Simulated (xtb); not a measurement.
Run report: SnN₂H₄, frequency calculation

- system: SnN₂H₄, SMILES [NH2][Sn][NH2]
- method: GFN1-xTB (xtb 6.7.1)

The geometry was optimised with GFN1-xTB.

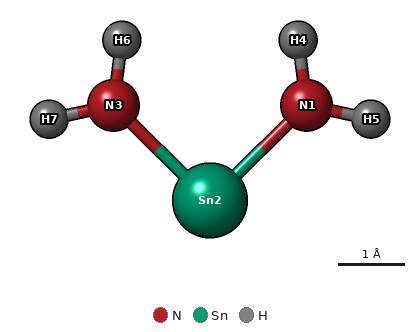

Figure 1. The input geometry (ball-and-stick view, seen on its broad side; atoms are numbered from 1 in the order of the input). Sticks mark near contacts.

## The input (struc.tmol)
```
$coord
     -2.279765596749     -0.587667030236     -1.482320069418  n
     -0.449282386130      2.701269008846     -0.438907789706  sn
      2.270676014089      0.649083129286      1.470698253751  n
     -1.777646468174     -2.364028484646     -1.055204170730  h
     -3.859633328719     -0.611704346541     -2.526677212192  h
      2.375423533177     -1.235068303272      1.641208241976  h
      3.720228232506      1.448116026562      2.391202746318  h
$end
```

## File detailed.inp
```
$hess
   sccacc=30
$end
```

Launched with:
```bash
xtb -I detailed.inp --hess --gfn 1 -- struc.tmol | tee xtb.out
```

## Log
```
* xtb version 6.7.1
   ID    Z sym.   atoms
    1    7 n      1, 3
    2   50 sn     2
    3    1 h      4-7

           -------------------------------------------------
          |                Calculation Setup                |
           -------------------------------------------------

          program call               : xtb -I detailed.inp --hess --gfn 1 -- struc.tmol
          coordinate file            : struc.tmol
          omp threads                :                     1

           -------------------------------------------------
          |                 G F N 1 - x T B                 |
           -------------------------------------------------

      * Hamiltonian:
        H0-scaling (s, p, d)           1.850000    2.250000    2.000000
        zeta-weighting                 0.000000
      * Dispersion:
        s8                             2.400000
        a1                             0.630000
        a2                             5.000000
        s9                             0.000000
      * Repulsion:
        kExp                           1.500000
        rExp                           1.000000
      * Coulomb:
        alpha                          2.000000
        third order                    atomic
        anisotropic                    false
      * Halogen bond correction:
        rad-scale                      1.300000
        damping                        0.440000

          ...................................................
          :                      SETUP                      :
          :.................................................:
          :  # basis functions                  26          :
          :  # atomic orbitals                  25          :
          :  # shells                           15          :
          :  # electrons                        18          :
          :  # halogen bonds                     0          :
          :  max. iterations                   250          :
          :  Hamiltonian                  GFN1-xTB          :
          :  restarted?                      false          :
          :  GBSA solvation                  false          :
          :  PC potential                    false          :
          :  electronic temp.          300.0000000     K    :
          :  accuracy                    1.0000000          :
          :  -> integral cutoff          0.2500000E+02      :
          :  -> integral neglect         0.1000000E-07      :
          :  -> SCF convergence          0.1000000E-05 Eh   :
          :  -> wf. convergence          0.2000000E-04 e    :
          :  Broyden damping             0.4000000          :
          :  net charge                          0          :
          :  unpaired electrons                  0          :
          ...................................................

 iter      E             dE          RMSdq      gap      omega  full diag
   1    -11.1130991 -0.111131E+02  0.550E+00    2.42       0.0  T
   2    -11.1546827 -0.415836E-01  0.431E+00    3.67       1.0  T
   3    -11.1578471 -0.316440E-02  0.223E+00    3.27       1.0  T
   4    -11.1579514 -0.104358E-03  0.864E-02    3.30       1.0  T
   5    -11.1579716 -0.202116E-04  0.480E-02    3.34       1.0  T
   6    -11.1579809 -0.924125E-05  0.480E-03    3.33       7.9  T
   7    -11.1579809  0.186791E-07  0.321E-03    3.33      11.8  T
   8    -11.1579809 -0.389233E-07  0.119E-04    3.33     316.5  T
   9    -11.1579809 -0.521574E-10  0.494E-06    3.33    7649.1  T

   *** convergence criteria satisfied after 9 iterations ***

         #    Occupation            Energy/Eh            Energy/eV
      -------------------------------------------------------------
         1        2.0000           -0.9142966             -24.8793
       ...           ...                  ...                  ...
         3        2.0000           -0.6885886             -18.7374
         4        2.0000           -0.5129075             -13.9569
         5        2.0000           -0.5053322             -13.7508
         6        2.0000           -0.4489169             -12.2157
         7        2.0000           -0.4217987             -11.4777
         8        2.0000           -0.3867203             -10.5232
         9        2.0000           -0.3656557              -9.9500 (HOMO)
        10                         -0.2433995              -6.6232 (LUMO)
        11                         -0.1932047              -5.2574
        12                         -0.1473189              -4.0088
        13                         -0.0676138              -1.8399
        14                         -0.0669722              -1.8224
       ...                                ...                  ...
        25                          0.7555195              20.5587
      -------------------------------------------------------------
                  HL-Gap            0.1222561 Eh            3.3268 eV
             Fermi-level           -0.3045276 Eh           -8.2866 eV

 SCC (total)                   0 d,  0 h,  0 min,  0.007 sec
 SCC setup                      ...        0 min,  0.000 sec (  1.603%)
 Dispersion                     ...        0 min,  0.000 sec (  1.259%)
 classical contributions        ...        0 min,  0.000 sec (  0.276%)
 integral evaluation            ...        0 min,  0.002 sec ( 25.741%)
 iterations                     ...        0 min,  0.002 sec ( 25.074%)
 molecular gradient             ...        0 min,  0.003 sec ( 43.021%)
 printout                       ...        0 min,  0.000 sec (  2.778%)

         :::::::::::::::::::::::::::::::::::::::::::::::::::::
         ::                     SUMMARY                     ::
         :::::::::::::::::::::::::::::::::::::::::::::::::::::
         :: total energy             -11.074566463181 Eh    ::
         :: gradient norm              0.000064837111 Eh/a0 ::
         :: HOMO-LUMO gap              3.326758421711 eV    ::
         ::.................................................::
         :: SCC energy               -11.157980909990 Eh    ::
         :: -> electrostatic           0.051310893604 Eh    ::
         :: repulsion energy           0.085230317140 Eh    ::
         :: dispersion energy         -0.001815870330 Eh    ::
         :: halogen bond corr.         0.000000000000 Eh    ::
         :: add. restraining           0.000000000000 Eh    ::
         :: total charge               0.000000000000 e     ::
         :::::::::::::::::::::::::::::::::::::::::::::::::::::

           -------------------------------------------------
          |                Numerical Hessian                |
           -------------------------------------------------
step length          :   0.00500
SCC accuracy         :  30.00000
Hessian scale factor :   1.00000
frozen atoms in %    :   0.00000    0
RMS gradient         :   0.00006
estimated CPU  time      0.00 min

writing file <hessian>.

 projected vibrational frequencies (cm⁻¹)
eigval :       -0.00    -0.00    -0.00     0.00     0.00     0.00
eigval :      156.85   290.08   348.52   462.22   468.65   497.09
eigval :      520.93   536.09   574.28  1514.01  1520.42  3525.69
eigval :     3526.08  3589.01  3589.27
           -------------------------------------------------
          |                Property Printout                |
           -------------------------------------------------

    * Orbital Energies and Occupations

         #    Occupation            Energy/Eh            Energy/eV
      -------------------------------------------------------------
         1        2.0000           -0.9142967             -24.8793
         2        2.0000           -0.7014330             -19.0870
         3        2.0000           -0.6885885             -18.7374
         4        2.0000           -0.5129074             -13.9569
         5        2.0000           -0.5053322             -13.7508
         6        2.0000           -0.4489169             -12.2156
         7        2.0000           -0.4217987             -11.4777
         8        2.0000           -0.3867202             -10.5232
         9        2.0000           -0.3656556              -9.9500 (HOMO)
        10                         -0.2433996              -6.6232 (LUMO)
        11                         -0.1932048              -5.2574
        12                         -0.1473189              -4.0088
        13                         -0.0676137              -1.8399
        14                         -0.0669721              -1.8224
        15                         -0.0627665              -1.7080
        16                         -0.0289189              -0.7869
        17                         -0.0242871              -0.6609
        18                          0.0005489               0.0149
        19                          0.0405273               1.1028
        20                          0.2436883               6.6311
       ...                                ...                  ...
        25                          0.7555195              20.5587
      -------------------------------------------------------------
                  HL-Gap            0.1222561 Eh            3.3268 eV
             Fermi-level           -0.3045276 Eh           -8.2866 eV

  Mulliken/CM5 charges         n(s)   n(p)   n(d)
     1n    -0.57478 -1.02587   1.466  4.109  0.000
     2sn    0.41259  0.55024   1.976  1.396  0.215
     3n    -0.57478 -1.02588   1.466  4.109  0.000
     4h     0.19012  0.38161   0.810  0.000  0.000
     5h     0.17836  0.36913   0.822  0.000  0.000
     6h     0.19012  0.38161   0.810  0.000  0.000
     7h     0.17837  0.36916   0.822  0.000  0.000

Wiberg/Mayer (AO) data.
largest (>0.10) Wiberg bond orders for each atom

 ---------------------------------------------------------------------------
     #   Z sym  total        # sym  WBO       # sym  WBO       # sym  WBO
 ---------------------------------------------------------------------------
     1   7 n    3.134 --     2 sn   1.184     5 h    0.957     4 h    0.951
     2  50 sn   2.388 --     3 n    1.184     1 n    1.184
     3   7 n    3.134 --     2 sn   1.184     7 h    0.957     6 h    0.951
     4   1 h    0.962 --     1 n    0.951
     5   1 h    0.969 --     1 n    0.957
     6   1 h    0.962 --     3 n    0.951
     7   1 h    0.969 --     3 n    0.957
 ---------------------------------------------------------------------------

Topologies differ in total number of bonds
Writing topology from bond orders to xtbtopo.mol

 dipole moment from electron density (au)
     X       Y       Z
  -0.1397   0.8305  -0.1325  total (Debye):    2.167

           -------------------------------------------------
          |               Frequency Printout                |
           -------------------------------------------------
 projected vibrational frequencies (cm⁻¹)
eigval :       -0.00    -0.00    -0.00     0.00     0.00     0.00
eigval :      156.85   290.08   348.52   462.22   468.65   497.09
eigval :      520.93   536.09   574.28  1514.01  1520.42  3525.69
eigval :     3526.08  3589.01  3589.27
 reduced masses (amu)
   1: 20.64   2:106.29   3: 83.74   4: 75.16   5: 54.87   6: 12.85   7: 19.14   8:  1.22
   9:  2.09  10:  3.48  11:  3.43  12:  4.63  13: 13.60  14: 23.44  15: 16.11  16:  2.11
  17:  2.12  18:  1.55  19:  1.54  20:  2.13  21:  2.12
 IR intensities (km·mol⁻¹)
   1:  1.82   2:  0.12   3:  0.44   4:  0.81   5:  1.20   6:  0.49   7:  0.49   8:  0.00
   9: 19.28  10:  0.07  11:658.75  12:138.92  13:  0.85  14: 94.86  15:296.16  16: 54.41
  17: 34.57  18:  0.07  19:  0.28  20:  1.53  21:  1.63
 Raman intensities (Ä⁴*amu⁻¹)
   1:  0.00   2:  0.00   3:  0.00   4:  0.00   5:  0.00   6:  0.00   7:  0.00   8:  0.00
   9:  0.00  10:  0.00  11:  0.00  12:  0.00  13:  0.00  14:  0.00  15:  0.00  16:  0.00
  17:  0.00  18:  0.00  19:  0.00  20:  0.00  21:  0.00
 output can be read by thermo (or use thermo option).
 writing <g98.out> molden fake output.
 recommended (thermochemical) frequency scaling factor: 1.0
           -------------------------------------------------
Molecule has the following symmetry elements: (C2) 2*(sigma)
It seems to be the C2v point group
          |             Thermodynamic Functions             |
           -------------------------------------------------

c2v symmetry found (for desy threshold:  0.10E+00) used in thermo

          ...................................................
          :                      SETUP                      :
          :.................................................:
          :  # frequencies                          15      :
          :  # imaginary freq.                       0      :
          :  linear?                             false      :
          :  only rotor calc.                    false      :
          :  symmetry                              c2v      :
          :  rotational number                       2      :
          :  scaling factor                  1.0000000      :
          :  rotor cutoff                   50.0000000 cm⁻¹ :
          :  imag. cutoff                  -20.0000000 cm⁻¹ :
          :.................................................:

    mode    ω/cm⁻¹     T·S(HO)/kcal·mol⁻¹    T·S(FR)/kcal·mol⁻¹   T·S(vib)
   ------------------------------------------------------------------------
       1    156.85    -0.77143 ( 98.98%)    -0.71751 (  1.02%)    -0.77088
       2    290.08    -0.43933 ( 99.91%)    -0.53553 (  0.09%)    -0.43941
   ------------------------------------------------------------------------

   temp. (K)  partition function   enthalpy   heat capacity  entropy
                                   cal/mol     cal/K/mol   cal/K/mol   J/K/mol
 298.15  VIB   5.31                 1723.829     12.667      9.099
         ROT  0.298E+05              888.752      2.981     23.453
         INT  0.158E+06             2612.581     15.648     32.552
         TR   0.179E+28             1481.254      4.968     40.923
         TOT                        4093.8351    20.6164    73.4753   307.4206

       T/K    H(0)-H(T)+PV         H(T)/Eh          T*S/Eh         G(T)/Eh
   ------------------------------------------------------------------------
    298.15    0.652394E-02    0.546369E-01    0.349105E-01    0.197265E-01
   ------------------------------------------------------------------------

         :::::::::::::::::::::::::::::::::::::::::::::::::::::
         ::                  THERMODYNAMIC                  ::
         :::::::::::::::::::::::::::::::::::::::::::::::::::::
         :: total free energy         -11.054840006585 Eh   ::
         ::.................................................::
         :: total energy              -11.074566463181 Eh   ::
         :: zero point energy           0.048112999704 Eh   ::
         :: G(RRHO) w/o ZPVE           -0.028386543108 Eh   ::
         :: G(RRHO) contrib.            0.019726456596 Eh   ::
         :::::::::::::::::::::::::::::::::::::::::::::::::::::

           -------------------------------------------------
          | TOTAL ENERGY              -11.074566463181 Eh   |
          | TOTAL ENTHALPY            -11.019929521937 Eh   |
          | TOTAL FREE ENERGY         -11.054840006585 Eh   |
          | GRADIENT NORM               0.000064841952 Eh/α |
          | HOMO-LUMO GAP               3.326756697194 eV   |
           -------------------------------------------------

------------------------------------------------------------------------
------------------------------------------------------------------------
 total:
 *  cpu-time:     0 d,  0 h,  0 min,  0.266 sec
 * ratio c/w:     1.000 speedup
 SCF:
 *  cpu-time:     0 d,  0 h,  0 min,  0.007 sec
 * ratio c/w:     1.000 speedup
 analytical hessian:
 *  cpu-time:     0 d,  0 h,  0 min,  0.247 sec
 * ratio c/w:     1.000 speedup
```

## File vibspectrum
```
$vibrational spectrum
#  mode     symmetry     wave number   IR intensity    selection rules
#                         cm**(-1)      (km*mol⁻¹)        IR
     1                      -0.00         0.00000          -
     2                      -0.00         0.00000          -
     3                      -0.00         0.00000          -
     4                       0.00         0.00000          -
     5                       0.00         0.00000          -
     6                       0.00         0.00000          -
     7        a            156.85         0.49054         YES
     8        a            290.08         0.00171         NO
     9        a            348.52        19.28270         YES
    10        a            462.22         0.07285         YES
    11        a            468.65       658.75024         YES
    12        a            497.09       138.91551         YES
    13        a            520.93         0.84780         YES
    14        a            536.09        94.85886         YES
    15        a            574.28       296.15646         YES
    16        a           1514.01        54.40689         YES
    17        a           1520.42        34.57267         YES
    18        a           3525.69         0.06646         YES
    19        a           3526.08         0.28037         YES
    20        a           3589.01         1.52899         YES
    21        a           3589.27         1.62505         YES
$end
```

## Standard error
```
normal termination of xtb
```

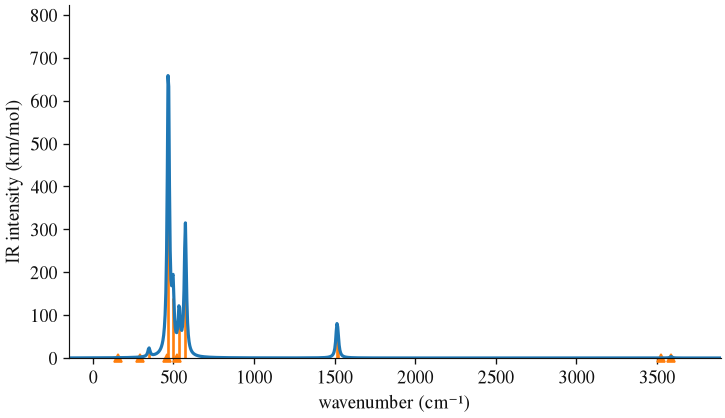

Figure 2. Harmonic infrared spectrum, unscaled: sticks (degenerate modes added up, dark ones marked on the axis) with a Lorentzian envelope of 16 cm⁻¹ full width, scaled to the tallest stick. 15 modes from 157 to 3589 cm⁻¹, none imaginary. The strongest line is at 469 cm⁻¹ (659 km/mol). All modes, in cm⁻¹ (km/mol): 157 (0.5), 290 (0.0), 349 (19.3), 462 (0.1), 469 (659), 497 (139), 521 (0.8), 536 (95), 574 (296), 1514 (54), 1520 (35), 3526 (0.1), 3526 (0.3), 3589 (1.5), 3589 (1.6).

## Summary

- outcome: converged
- electrons treated: 18
- total energy: −11.074566 hartree
- dispersion energy: −0.001816 hartree
- basis functions: 26
- HOMO: −9.95 eV
- LUMO: −6.62 eV
- zero-point energy: 0.048113 hartree
- dipole moment: 2.17 D
- wavenumbers, lowest and highest: 157 and 3589 cm⁻¹
- hardware: 1 thread of Intel Xeon @ 2.70GHz, 189 GiB of memory available, shared host
- peak memory: 0.071 GiB

## Remarks

Settings chosen away from the usual ones: method = gfn1-xtb; task = frequencies; x = {"hess_scc_accuracy": 30}; geo = {"prev": "A"}. These settings are looser than, or depart from, a standard set-up, so the numbers are not reference values for this system.
